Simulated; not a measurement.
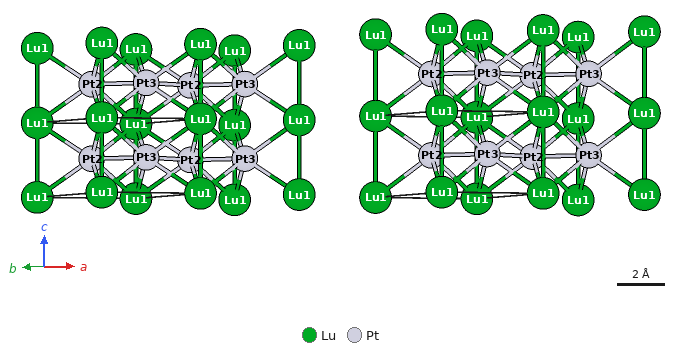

Two geometries of solid LuPt₂ (a generated structure, set up in P6/mmm) (coarse preliminary run), drawn at one scale. One is the start of a relaxation, the other its converged end. A ball-and-stick model of the cell of the calculation, repeated 2 × 1 × 2 with one cell outlined, seen from a free direction.

These are results of DFT PBE, scalar-relativistic, plane waves, PAW, not measurements. Set-up: plane-wave cutoff 420 eV; k-point mesh 6 × 6 × 6; occupations gaussian; smearing width 0.1 eV; no spin polarisation; cell and atoms relaxed; force threshold 0.04 eV/Å; at most 70 steps.

Which one is relaxed?

The right one is the relaxed one. The atoms keep their places relative to the cell (all moves are under 0.005 Å). Cell: a = b 4.325 → 4.439 Å (+2.7 %), c 3.224 → 3.521 Å (+9.2 %). Volume +15.1 %. Among the contacts that change: Lu1–Lu1 3.224 → 3.521 Å, Lu1–Pt2 2.972 → 3.110 Å, Pt2–Pt3 2.497 → 2.563 Å. The space group stays P6/mmm (No. 191). After 3 accepted moves (4 points after the start) the energy has fallen by 0.479 eV per cell of the calculation. All forces vanish by symmetry, so only the cell relaxes. The pressure goes from 22.81 to 0.15 GPa. The SCF was repeated once at an unchanged geometry on a basis and grid sized afresh for the cell, which shifted the energy by 6.0 meV per cell of the calculation at most.

The PBE cell relaxation behind this (3 atoms in its input) took 42 s (wall time) on one thread of Intel Xeon at 2.5 GHz (Skylake/Cascade Lake), with a peak memory of 0.4 GiB. The command was `dft run input.yaml --threads 1 --pin off --max-ram 2560MiB --backend cpu --events-out ev --progress --plain --runs-dir out`. The host was shared, and the program was a development build.
